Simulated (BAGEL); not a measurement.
**C3H6O2 (ethyl formate), step by step**

Wanted: the energy (HF/3-21G), then the energy (CASSCF(2,2)/3-21G) of C3H6O2 (ethyl formate). 

The calculation is run with BAGEL 1.2.2.

1 further run of the same task is left out (set aside as unsound or not needed).

### Step 1. Starting point

C3H6O2 has 11 atoms, charge 0, and is taken as a singlet. SMILES: `CCOC=O`. One bond was lengthened or shortened from a relaxed shape.

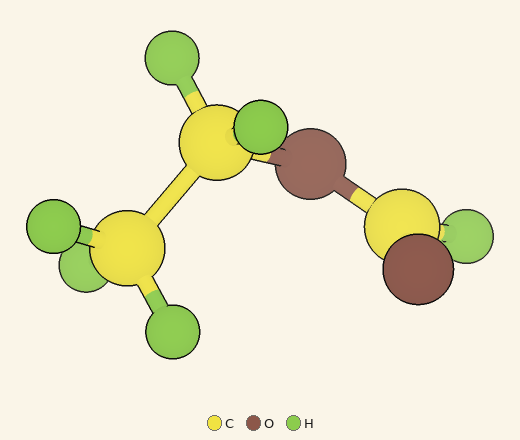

Viewed from a chosen angle; carbon yellow, oxygen brown, hydrogen green.

### Step 2. The energy at HF/3-21G (density fitting with tzvpp-jkfit) (run 1)

calc.json reads:

```json
{ "bagel" : [

{
  "title" : "molecule",
  "basis" : "3-21g",
  "df_basis" : "tzvpp-jkfit",
  "angstrom" : "false",
  "cartesian" : "true",
  "finite_nucleus" : "true",
  "geometry" : [
    { "atom" : "C", "xyz" : [    -0.51418692,    -1.06055399,     2.23731668 ] },
    { "atom" : "C", "xyz" : [     0.35565402,     1.18633038,     0.71381948 ] },
    { "atom" : "O", "xyz" : [    -0.87550255,     1.27590340,    -1.70729763 ] },
    { "atom" : "C", "xyz" : [     0.10828131,    -0.02796795,    -3.44704942 ] },
    { "atom" : "O", "xyz" : [     1.96210264,    -1.31184788,    -3.27489537 ] },
    { "atom" : "H", "xyz" : [     0.34771717,    -1.00329528,     4.11230294 ] },
    { "atom" : "H", "xyz" : [     0.04290434,    -2.82366846,     1.32684663 ] },
    { "atom" : "H", "xyz" : [    -2.56416182,    -1.04241261,     2.46767429 ] },
    { "atom" : "H", "xyz" : [     2.39599131,     1.14513435,     0.41864426 ] },
    { "atom" : "H", "xyz" : [    -0.16496553,     2.96172807,     1.62013213 ] },
    { "atom" : "H", "xyz" : [    -1.00949170,     0.20238967,    -5.18465260 ] }
  ]
},

{
  "title" : "hf"
},

{
  "title" : "print",
  "file" : "orbitals.molden",
  "orbitals" : "true"
}

]}
```

Command:

```console
$ BAGEL_NUM_THREADS=1 BAGEL calc.json > calc.out
```

Output:

```text
* using 1 threads per process

  ===============================================================
  ===============================================================

  Cartesian basis functions are used
  *** Geometry ***

  { "atom" : "C", "xyz" : [     -0.514187,     -1.060554,      2.237317 ] },
  { "atom" : "C", "xyz" : [      0.355654,      1.186330,      0.713819 ] },
  { "atom" : "O", "xyz" : [     -0.875503,      1.275903,     -1.707298 ] },
  { "atom" : "C", "xyz" : [      0.108281,     -0.027968,     -3.447049 ] },
  { "atom" : "O", "xyz" : [      1.962103,     -1.311848,     -3.274895 ] },
  { "atom" : "H", "xyz" : [      0.347717,     -1.003295,      4.112303 ] },
  { "atom" : "H", "xyz" : [      0.042904,     -2.823668,      1.326847 ] },
  { "atom" : "H", "xyz" : [     -2.564162,     -1.042413,      2.467674 ] },
  { "atom" : "H", "xyz" : [      2.395991,      1.145134,      0.418644 ] },
  { "atom" : "H", "xyz" : [     -0.164966,      2.961728,      1.620132 ] },
  { "atom" : "H", "xyz" : [     -1.009492,      0.202390,     -5.184653 ] },

  Number of auxiliary basis functions:      573

  Since a DF basis is specified, we compute 2- and 3-index integrals:
    o Being stored without compression. Storage requirement is 0.015 GB

  Number of basis functions:       57
  Number of electrons      :       40

    * METHOD: MOLECULE                             0.27

  *** RHF ***

  === Nuclear Repulsion ===
   183.7543070666

      * DIIS with orbital gradients will be used.

  === RHF iteration (3-21g) ===
      0       -215.02477261          0.20026116           0.06
      1       -165.51140289          0.14764558           0.05
      2       -223.82508032          0.18771873           0.05
      3       -238.71731983          0.15345477           0.05
      4       -245.58593808          0.15583066           0.05
      5       -244.36133185          0.16349239           0.05
      6       -245.05736210          0.16245947           0.05
      7       -176.78191821          0.19281291           0.05
      8       -262.18286983          0.07627328           0.05
      9       -262.86138635          0.05501944           0.05
     10       -265.16711459          0.02576587           0.05
     11       -265.31596381          0.00500687           0.05
     12       -265.32745745          0.00177767           0.05
     13       -265.32914454          0.00109410           0.05
     14       -265.32956591          0.00039772           0.05
     15       -265.32967788          0.00013747           0.05
     16       -265.32968748          0.00003153           0.06
     17       -265.32968840          0.00000879           0.06
     18       -265.32968847          0.00000351           0.05
     19       -265.32968847          0.00000114           0.05
     20       -265.32968848          0.00000039           0.05
     21       -265.32968848          0.00000017           0.05
     22       -265.32968848          0.00000008           0.05
     23       -265.32968848          0.00000003           0.05
     24       -265.32968848          0.00000001           0.05
     25       -265.32968848          0.00000001           0.05
    * SCF iteration converged.

    * Permanent dipole moment:
           (    0.447067,    -0.432911,    -0.554997) a.u.

    * METHOD: HF                                   1.40

    * METHOD: PRINT                                0.01

  ===============================================================
```

It took 1.8 s on 1 thread of Arm Neoverse V1, shared host.

### Step 3. A single-point energy at CASSCF(2,2)/3-21G (density fitting with tzvpp-jkfit, 2 states averaged) (run 2)

job.json reads:

```json
{ "bagel": [

{
  "title": "molecule",
  "basis": "3-21g",
  "df_basis": "tzvpp-jkfit",
  "cartesian": true,
  "finite_nucleus": true,
  "geometry": [
    { "atom": "C", "xyz": [ -0.51418692, -1.06055399,  2.23731668 ] },
    { "atom": "C", "xyz": [  0.35565402,  1.18633038,  0.71381948 ] },
    { "atom": "O", "xyz": [ -0.87550255,  1.27590340, -1.70729763 ] },
    { "atom": "C", "xyz": [  0.10828131, -0.02796795, -3.44704942 ] },
    { "atom": "O", "xyz": [  1.96210264, -1.31184788, -3.27489537 ] },
    { "atom": "H", "xyz": [  0.34771717, -1.00329528,  4.11230294 ] },
    { "atom": "H", "xyz": [  0.04290434, -2.82366846,  1.32684663 ] },
    { "atom": "H", "xyz": [ -2.56416182, -1.04241261,  2.46767429 ] },
    { "atom": "H", "xyz": [  2.39599131,  1.14513435,  0.41864426 ] },
    { "atom": "H", "xyz": [ -0.16496553,  2.96172807,  1.62013213 ] },
    { "atom": "H", "xyz": [ -1.00949170,  0.20238967, -5.18465260 ] }
  ]
},
{ "title": "hf" },
{ "title": "casscf", "nstate": 2, "nact": 2, "nclosed": 19, "active": [19, 21], "maxiter": 200, "natocc": true },
{ "title": "print", "file": "orbitals.molden", "orbitals": true }

]}
```

Command:

```console
$ BAGEL_NUM_THREADS=1 BAGEL job.json > job.out
```

Output:

```text
* using 1 threads per process

  ===============================================================
  ===============================================================

  Cartesian basis functions are used
  *** Geometry ***

  { "atom" : "C", "xyz" : [     -0.514187,     -1.060554,      2.237317 ] },
  { "atom" : "C", "xyz" : [      0.355654,      1.186330,      0.713819 ] },
  { "atom" : "O", "xyz" : [     -0.875503,      1.275903,     -1.707298 ] },
  { "atom" : "C", "xyz" : [      0.108281,     -0.027968,     -3.447049 ] },
  { "atom" : "O", "xyz" : [      1.962103,     -1.311848,     -3.274895 ] },
  { "atom" : "H", "xyz" : [      0.347717,     -1.003295,      4.112303 ] },
  { "atom" : "H", "xyz" : [      0.042904,     -2.823668,      1.326847 ] },
  { "atom" : "H", "xyz" : [     -2.564162,     -1.042413,      2.467674 ] },
  { "atom" : "H", "xyz" : [      2.395991,      1.145134,      0.418644 ] },
  { "atom" : "H", "xyz" : [     -0.164966,      2.961728,      1.620132 ] },
  { "atom" : "H", "xyz" : [     -1.009492,      0.202390,     -5.184653 ] },

  Number of auxiliary basis functions:      573

  Since a DF basis is specified, we compute 2- and 3-index integrals:
    o Being stored without compression. Storage requirement is 0.015 GB

  Number of basis functions:       57
  Number of electrons      :       40

    * METHOD: MOLECULE                             0.27

  *** RHF ***

  === Nuclear Repulsion ===
   183.7543070666

      * DIIS with orbital gradients will be used.

  === RHF iteration (3-21g) ===
      0       -215.02477261          0.20026116           0.06
      1       -165.51140289          0.14764558           0.05
      2       -223.82508032          0.18771873           0.05
      3       -238.71731983          0.15345477           0.05
      4       -245.58593808          0.15583066           0.05
      5       -244.36133185          0.16349239           0.05
      6       -245.05736210          0.16245947           0.05
      7       -176.78191821          0.19281291           0.05
      8       -262.18286983          0.07627328           0.05
      9       -262.86138635          0.05501944           0.05
[... 12 lines of this table left out ...]
     22       -265.32968848          0.00000008           0.05
     23       -265.32968848          0.00000003           0.05
     24       -265.32968848          0.00000001           0.05
     25       -265.32968848          0.00000001           0.05
    * SCF iteration converged.

    * Permanent dipole moment:
           (    0.447067,    -0.432911,    -0.554997) a.u.

    * METHOD: HF                                   1.41

  ---------------------------
      CASSCF calculation
  ---------------------------

    ==== Active orbitals : =====
         Orbital 19
         Orbital 21
    ============================

    * nstate   :      2
    * nclosed  :     19
    * nact     :      2
    * nvirt    :     36
  === CASSCF iteration (3-21g) ===

    * Using the second-order algorithm

      0  0      -265.33665937     1.12e-02      0.03
      0  1      -264.90862457     0.00e+00      0.03

      1  0      -265.32237240     4.54e-03      0.32
      1  1      -265.04267981     0.00e+00      0.32

      2  0      -265.30671421     7.03e-03      0.26
      2  1      -265.11444111     0.00e+00      0.26

      3  0      -265.31645086     3.57e-04      0.29
[... 21 lines of this table left out ...]
     10  1      -265.11464745     0.00e+00      0.23

     11  0      -265.31683294     3.23e-09      0.22
     11  1      -265.11464744     0.00e+00      0.22

    * Second-order optimization converged. *

     guess   0:   closed 1.                   open ..
     guess   1:   closed ..                   open 11

  === FCI iteration ===

      0  0      -265.31667359     5.22e-03      0.00
      0  1      -265.11464745     2.95e-06      0.00

      1  0 *    -265.31683294     5.47e-18      0.00
      1  1 *    -265.11464745     3.34e-16      0.00

     * ci vector, state   0, <S^2> = 0.0000
       2.     0.9998830058

     * ci vector, state   1, <S^2> = 0.0000
       ab    -0.7071065541
       ba    -0.7071065541

    * METHOD: CASSCF                               3.05

    * METHOD: PRINT                                0.01

  ===============================================================
```

Wall time 5.1 s (1 thread of Arm Neoverse V1, shared host).

### Step 4. Results

| quantity | value |
| --- | --- |
| run 1, HF/3-21G: total energy | -265.32969 Eh |
| run 1, HF/3-21G: dipole moment | 2.12 D |
| run 1, HF/3-21G: HOMO energy | -12.01 eV |
| run 1, HF/3-21G: LUMO energy | 5.55 eV |
| run 1, HF/3-21G: HOMO–LUMO gap | 17.56 eV |
| run 2, CASSCF(2,2)/3-21G: energy of the lowest of 2 roots | -265.31683 Eh |
| run 2, CASSCF(2,2)/3-21G: lowest excitation energy within this active space | 5.50 eV |

The orbitals (run 2, CASSCF(2,2)/3-21G) are averaged over several states, so each root lies above its own optimum (it can stand above Hartree-Fock), and forces and dipoles share that bias.
